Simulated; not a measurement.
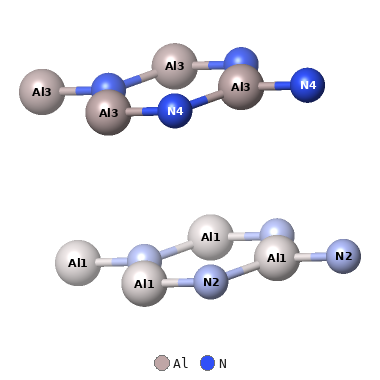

Three computed energy maps of cells of AlN. The picture above is the structure of the first map (first grid point; the lower layer is drawn fainter).

Map 1

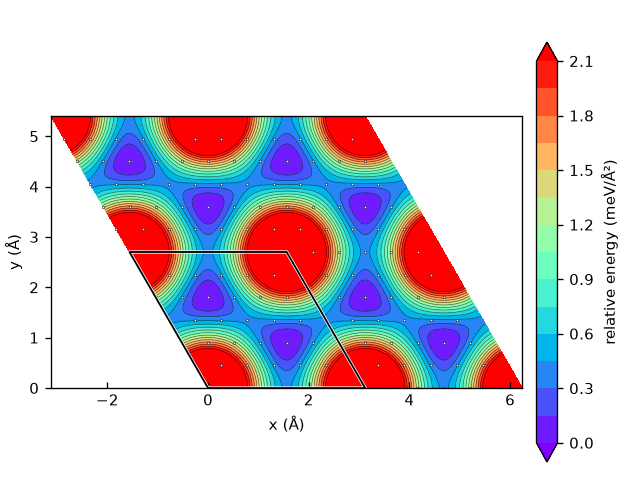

A bilayer of two AlN sheets of the honeycomb type (4 atoms in the cell). 
- The upper layer of a bilayer is slid over the lower one; relaxed at each slide: nothing; the origin of the map has Al3 above Al1; the distance between the facing planes is held at 4.20 Å.
- Places are given modulo a cell vector. The map is drawn in real space over the plane of the slide.
- Grid: 6 × 6 points; 7 points were computed and 29 follow by symmetry.
- Energies are in meV/Å², from the lowest grid point.
- At a held distance the lowest stacking need not be the one that binds best once the distance relaxes.
- This map comes from DFT PBE+D3(BJ), scalar-relativistic, plane waves, PAW. Settings: cutoff 420 eV, k-mesh 9×9×1, gaussian smearing 0.05 eV, no spin polarisation.

In the figure: filled contours, dots at the grid points, the outline of one cell of the 2 × 2 shown, one colour for all values above the top of the scale. Between grid points the surface is interpolated.

Map 2

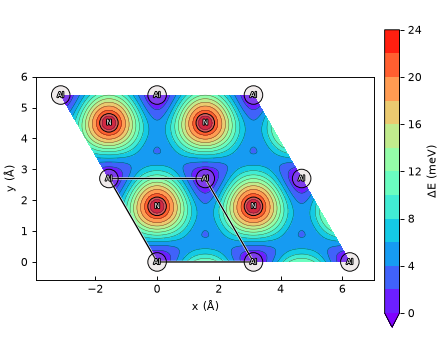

CO on a two-dimensional sheet of AlN of the honeycomb type (8 atoms of substrate and one adsorbate in a 2 × 2 cell). CO (O end down) is moved over the surface cell at a fixed height above a rigid substrate; the origin of the map has the adsorbate above Al1; the height is held at 3.40 Å. Places are given modulo a cell vector. The map is drawn in real space over the plane of the surface. Grid: 6 × 6 points; 10 points were computed and 26 follow by symmetry. Places are given in fractions of the 1 × 1 surface cell. Energies: meV, counted from the lowest grid point. At a fixed height the lowest place need not be the adsorption site. Computed with DFT PBE+D3(BJ), scalar-relativistic, plane waves, PAW. Settings: cutoff 420 eV, k-mesh 6×6×1, gaussian smearing 0.05 eV, no spin polarisation.

The picture shows filled contours, labelled circles for the atoms of the top layer, the outline of one cell of the 2 × 2 shown. Between grid points the surface is interpolated.

Map 3

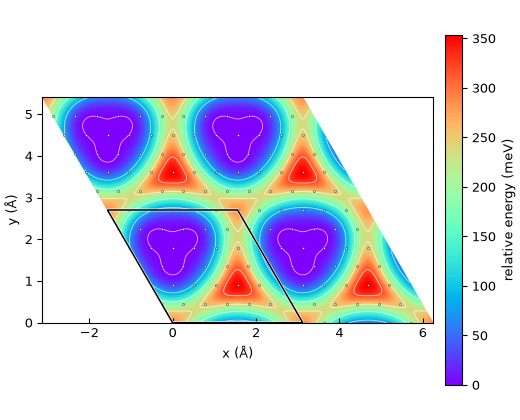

Br on a two-dimensional sheet of AlN of the honeycomb type (8 atoms of substrate and one adsorbate in a 2 × 2 cell). 
- Br is moved over the surface cell; relaxed at each place: the height of the adsorbate's atoms; substrate rigid; the origin of the map has the adsorbate above Al1.
- Places are given modulo a cell vector. The map is drawn in real space over the plane of the surface.
- Grid: 6 × 6 points; 10 points were computed and 26 follow by symmetry.
- Places are given in fractions of the 1 × 1 surface cell.
- Energies: meV, counted from the lowest grid point.
- Method: DFT PBE+D3(BJ), scalar-relativistic, plane waves, PAW. Settings: cutoff 420 eV, k-mesh 6×6×1, gaussian smearing 0.05 eV, spin-polarised.

In the figure: a smooth colour map with a few white contour lines, dots at the grid points, the outline of one cell of the 2 × 2 shown. Between grid points the surface is interpolated.

Q: Summarise the maps one by one.

A: Map 1: The lowest grid point is at (2/6, 4/6) of the cell vectors; the map holds 2 wells of about this depth. The highest grid point, (0/6, 0/6) of the cell vectors, lies 3.84 meV/Å² above the lowest. On the interpolated surface the easiest way out of the lowest well to a well of about the same depth near (4/6, 2/6) of the cell vectors passes a barrier of about 0.42 meV/Å². Facing atoms of the upper layer at the lowest point: Al above N, N above a hollow; at the highest: Al above Al, N above N.
Map 2: The lowest grid point is at the top site over a surface Al atom, (0/6, 0/6) of the cell vectors. A higher local minimum lies near a sixfold hollow (Al–Al–Al–N–N–N), (4/6, 2/6) of the cell vectors (3.9 meV above the lowest at that grid point). The highest grid point, the top site over a surface N atom, (2/6, 4/6) of the cell vectors, lies 22.9 meV above the lowest. On the interpolated surface the easiest way out of the lowest well to the well at a sixfold hollow (Al–Al–Al–N–N–N), (4/6, 2/6) of the cell vectors passes a barrier of about 4.8 meV.
Map 3: The lowest grid point is at the top site over a surface N atom, (2/6, 4/6) of the cell vectors. The highest grid point, a sixfold hollow (Al–Al–Al–N–N–N), (4/6, 2/6) of the cell vectors, lies 353 meV above the lowest. At the lowest point the adsorbate has 1 N at 2.55 Å as nearest neighbours, at the highest 3 Al at 3.15 Å and 3 N at 3.15 Å. Its relaxed height above the top atom is 2.55 Å at the lowest and 2.59 Å at the highest point.

PAW datasets: the set soft_1.

Timing: 3 timed runs behind this (inputs of 4 to 10 atoms) took 33 s to 18 min of wall time each, on one thread of Arm Neoverse N1 or Intel Xeon Platinum 8488C (Sapphire Rapids). Launch command: `dft run input.yaml --threads 1 --pin off --max-ram 3072MiB --backend cpu --events-out ev --progress --plain --runs-dir out`. The hosts were shared, and the program was a development build.
